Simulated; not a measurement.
**CHBrFSi (SMILES F/[Si-]=C\Br) (charge −1): density, localisation and related maps**

```xyz
5

C    -0.2788   -0.6283   -0.8425
Br   -2.1811   -0.9821   -0.4672
F     0.2933   -0.0459    1.8035
Si    1.0233   -0.1534    0.2501
H    -0.1095   -0.7761   -1.9148
```

Geometry: B3LYP-D3(BJ)/def2-SVPD.

Method: isolated molecule in a Gaussian basis; Kohn-Sham density functional theory, functional PBE0.

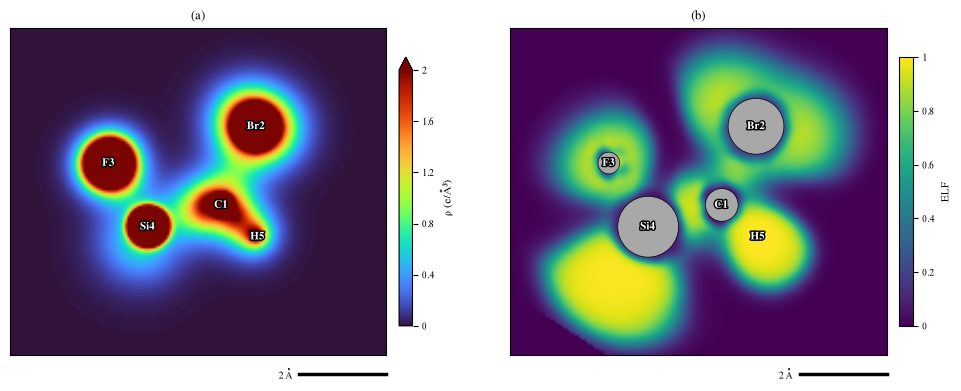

Figure 1. (a) electron density; (b) electron localisation function on the molecular plane. Grey discs cover the atomic cores in the ELF map.

**Read the bonding off the picture.**

- The plane passes through C, Br, F, Si and H nuclei.
- Si–F (1.72 Å): ρ is about 0.88 e/Å³ halfway; the ELF peaks at about 0.85 in the valence shell of F, 0.5 Å from its nucleus, and is about 0.55 at the midpoint.
- C–Si (1.76 Å): ρ at the midpoint is about 1.1 e/Å³; the ELF peaks at about 0.90 between the atoms; localised, covalent bonding.
- C–Br (1.97 Å): ρ is about 0.98 e/Å³ halfway; the ELF peaks at about 0.80 between the atoms; localised, covalent bonding.
- C–H (1.10 Å): ρ at the midpoint is about 2 e/Å³; the ELF climbs to about 1 towards the hydrogen, as it does in any bond to H: a covalent bond by its length.
- The ELF also peaks beside Si4, F3 and Br2, away from the bonds: lone-pair regions.

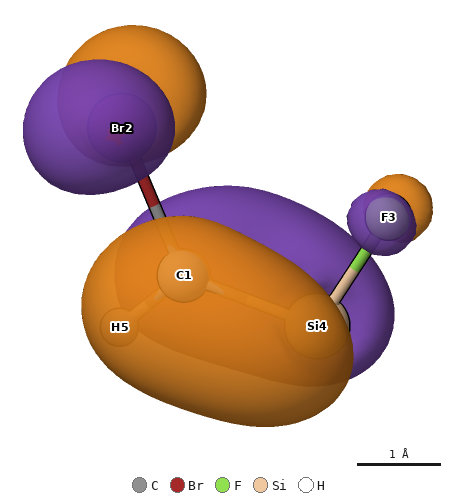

Figure 2. The HOMO at ±0.1 Å⁻³ᐟ² (orange and purple are the two phases), seen at a tilt.

**Describe this orbital and give its energy.**

Its weight (Hirshfeld) is mainly on C1 (about 45 %), Si4 (about 30 %) and Br2 (about 20 %); it changes sign across the molecular plane (π type); π-bonding across C1–Si4; π-antibonding (a node) across C1–Br2. Its energy is −0.99 eV.

The run behind this (5 atoms in its input) took 6 s (wall time) on 2 threads of Arm Neoverse V2. The command was `dft run input.yaml --threads 2 --pin off --max-ram 4350MiB --events-out events.jsonl --progress --plain --runs-dir runs`. The host was shared with other jobs. The program was a development build.
